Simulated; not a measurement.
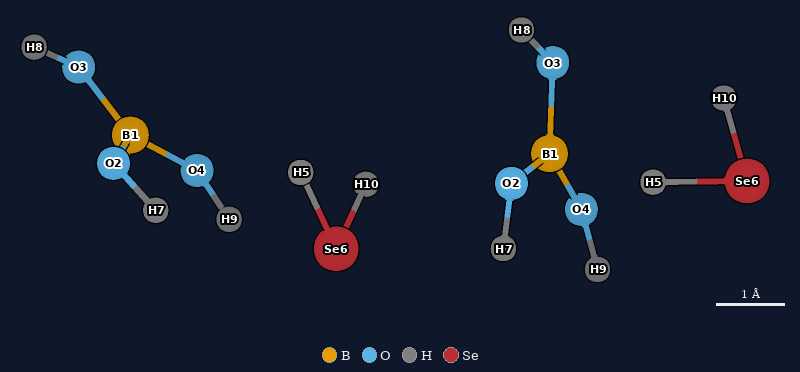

Two geometries of BH5SeO3, drawn at one scale. One is the start of a relaxation, the other its converged end. Style: ball-and-stick. Shown at a tilt.

All numbers below come from RKS PBE/def2-SVP. (no spin polarisation; force threshold 0.03 eV/Å; at most 50 steps)

**Which of the two is the end point?**

The left one is the relaxed one. The run was meant to prepare an end point of a later path (reaction) calculation, from a guessed geometry; whether the relaxed structure still is that end point isn't judged here. The largest move after the best rigid fit is that of H10, 1.42 Å. Largest moves by element: H 1.42 Å, O 1.19 Å, Se 1.05 Å, B 0.42 Å. Near-neighbour distances that change, for instance: B1–O2 1.449 → 1.386 Å, H5–Se6 1.501 → 1.485 Å, B1–O4 1.368 → 1.380 Å. Bond angles that change, for instance: B1–O4–H9 114.1° → 111.2°. Among other motions, groups turn about B1–O4 by about 25°. Over 26 accepted moves (29 points after the start) the energy falls by 4.26 kcal/mol. The largest force component goes from 1.2 to 0.02 eV/Å. The line search rejected the trial steps at points 2, 14, 23 of the run, counted from 0. The forces were under the threshold at step 24 (counted from 0), but the run went on from there. Cost: 65 s on 2 threads of Arm Neoverse V1, on a shared host, peak memory 0.15 GiB.

Limits of the set-up: the start holds two separate molecules, 2.3 Å apart at their closest, whose relative position is a soft coordinate and is computed without a dispersion correction.
